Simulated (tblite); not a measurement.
## Saddle-point search of CH₃BClFO

System: CH₃BClFO, SMILES COB(F)Cl.
Method: GFN2-xTB saddle search (eigenvector following) and harmonic vibrations, gas phase (tblite 0.8.0).

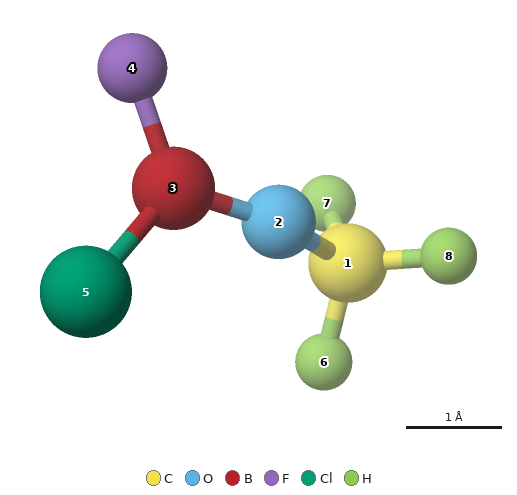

The starting structure (ball-and-stick view, seen at a tilt; atoms are numbered from 1 in the order of the input). Bond lengths as drawn: B–Cl 1.74 Å, B–F 1.34 Å, B–O 1.30 Å, C–H 1.09 Å and C–O 1.40 Å.

**The input**
```
{"job": {"xc": "GFN2-xTB", "basis": "xTB", "kind": "saddle"}, "charge": 0, "multiplicity": 1}
C     -1.195472    -0.177675     0.185244
O      0.075789     0.031563    -0.363898
B      1.342230     0.282460    -0.250625
F      1.802521     1.538067    -0.198943
Cl     2.552252    -0.969390    -0.322421
H     -1.216875    -1.145262     0.695008
H     -1.444232     0.620673     0.889285
H     -1.916214    -0.180435    -0.633651
```

The first line tells a small driver script what to run in tblite; the rest is the geometry in Å.

Run on 1 CPU thread, shared host.

Launched with:
```bash
OMP_NUM_THREADS=1 python <driver script> task.json out
```

**What the program printed**
```
step      E/eV     max force
  0    -499.47051   0.0377
  1    -499.47007   0.0376
  2    -499.47017   0.0062
  3    -499.47018   0.0030
lowest wavenumbers (cm-1): -244.7 88.3 93.2 259.2 339.5 457.6
```

**Trajectory as extended XYZ (Å, eV, eV/Å), 4 frames, from step=0 to step=3**
```
8
Properties=species:S:1:pos:R:3:forces:R:3 step=0 energy=-499.47051
C    -1.1955   -0.1777    0.1852    0.0000   0.0020   0.0050
O     0.0758    0.0316   -0.3639    0.0220  -0.0290  -0.0100
B     1.3422    0.2825   -0.2506   -0.0100  -0.0130   0.0140
F     1.8025    1.5381   -0.1989   -0.0170   0.0000   0.0100
Cl    2.5523   -0.9694   -0.3224    0.0160   0.0170  -0.0210
H    -1.2169   -1.1453    0.6950   -0.0260   0.0100   0.0100
H    -1.4442    0.6207    0.8893    0.0090   0.0100  -0.0060
H    -1.9162   -0.1804   -0.6337    0.0060   0.0030  -0.0020
8
Properties=species:S:1:pos:R:3:forces:R:3 step=1 energy=-499.47007
C    -1.1965   -0.1764    0.1855   -0.0150   0.0010  -0.0040
O     0.0710    0.0680   -0.3578    0.0110   0.0030   0.0110
B     1.3442    0.2816   -0.2442   -0.0060   0.0050  -0.0050
F     1.8240    1.5292   -0.1627   -0.0070  -0.0230  -0.0010
Cl    2.5383   -0.9827   -0.3663   -0.0110   0.0130   0.0010
H    -1.1942   -1.1282    0.7257   -0.0030   0.0260  -0.0110
H    -1.4792    0.6365    0.8615    0.0060  -0.0270  -0.0190
H    -1.9076   -0.2281   -0.6417    0.0250   0.0020   0.0280
8
Properties=species:S:1:pos:R:3:forces:R:3 step=2 energy=-499.47017
C    -1.1975   -0.1770    0.1867    0.0020   0.0040   0.0000
O     0.0734    0.0661   -0.3474   -0.0030   0.0040   0.0010
B     1.3457    0.2819   -0.2442   -0.0010  -0.0060  -0.0010
F     1.8243    1.5301   -0.1727    0.0010   0.0050   0.0010
Cl    2.5409   -0.9809   -0.3653    0.0000  -0.0010   0.0000
H    -1.2018   -1.1304    0.7220    0.0000  -0.0050   0.0030
H    -1.4818    0.6324    0.8648    0.0010   0.0000  -0.0020
H    -1.9033   -0.2222   -0.6439   -0.0010   0.0000  -0.0020
8
Properties=species:S:1:pos:R:3:forces:R:3 step=3 energy=-499.47018
C    -1.1975   -0.1767    0.1867   -0.0020   0.0010   0.0000
O     0.0734    0.0671   -0.3467   -0.0010   0.0010   0.0000
B     1.3458    0.2818   -0.2438    0.0010  -0.0010   0.0000
F     1.8252    1.5295   -0.1682    0.0000   0.0000   0.0000
Cl    2.5401   -0.9815   -0.3703   -0.0010   0.0010   0.0000
H    -1.2005   -1.1283    0.7255    0.0000   0.0000   0.0000
H    -1.4842    0.6347    0.8615    0.0010  -0.0020  -0.0020
H    -1.9023   -0.2265   -0.6447    0.0020   0.0000   0.0020
```

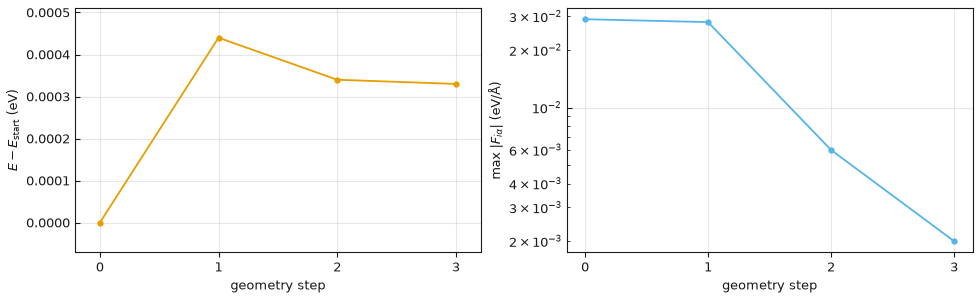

Progress of the saddle-point search, step by step (steps are counted from 0).

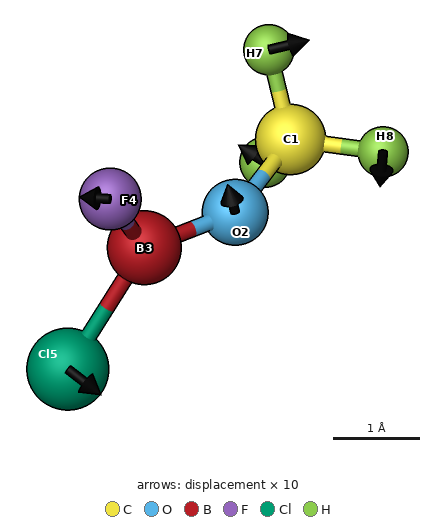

The starting structure with the displacements as black arrows, magnified 10 times (ball-and-stick view, seen at a tilt). The two geometries are laid on each other by the best rigid fit. The energy rises by next to nothing (0.0 eV) in 3 geometry steps. The largest force component goes from 0.029 to 0.002 eV/Å. The largest moves after the best rigid fit, 0.051 Å, are those of Cl5 and H7. By element the largest moves are Cl 0.051 Å, H 0.051 Å, O 0.040 Å, F 0.039 Å, B 0.008 Å, C 0.003 Å. (Atoms are counted from 1 in the order of the input.)

**Key numbers**

```tsv
quantity	value
outcome	converged
total energy	−499.4702 eV
point group	C1
wall time	0.64 s
peak memory	0.19 GiB
```

Hardware: one thread of Arm Neoverse V1. The machine was shared with other jobs.
